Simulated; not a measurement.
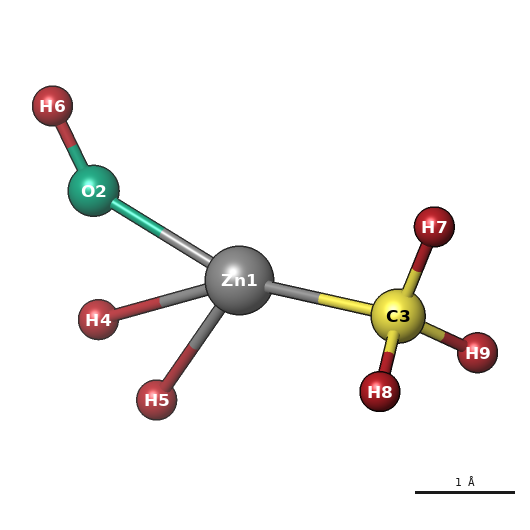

Source: calculation with the program.

Atoms carry their numbers in the input. Geometry: start.

Estimate the angles O2–Zn1–C3, O2–Zn1–H4, O2–Zn1–H5, C3–Zn1–H4, C3–Zn1–H5, Zn1–O2–H6, Zn1–C3–H7, Zn1–C3–H8, Zn1–C3–H9.

```json
{"angle": "O2–Zn1–C3", "degrees": "160.0"}
{"angle": "O2–Zn1–H4", "degrees": "44.1"}
{"angle": "O2–Zn1–H5", "degrees": "74.7"}
{"angle": "C3–Zn1–H4", "degrees": "155.9"}
{"angle": "C3–Zn1–H5", "degrees": "125.3"}
{"angle": "Zn1–O2–H6", "degrees": "138.7"}
{"angle": "Zn1–C3–H7", "degrees": "111.5"}
{"angle": "Zn1–C3–H8", "degrees": "111.0"}
{"angle": "Zn1–C3–H9", "degrees": "111.0"}
```

Cost: the PBE0-D4/def2-SVP run behind this (9 atoms in its input) took 51 s of wall time on 4 threads of Intel Xeon Platinum 8259CL. The host was shared, and the program was a development build.
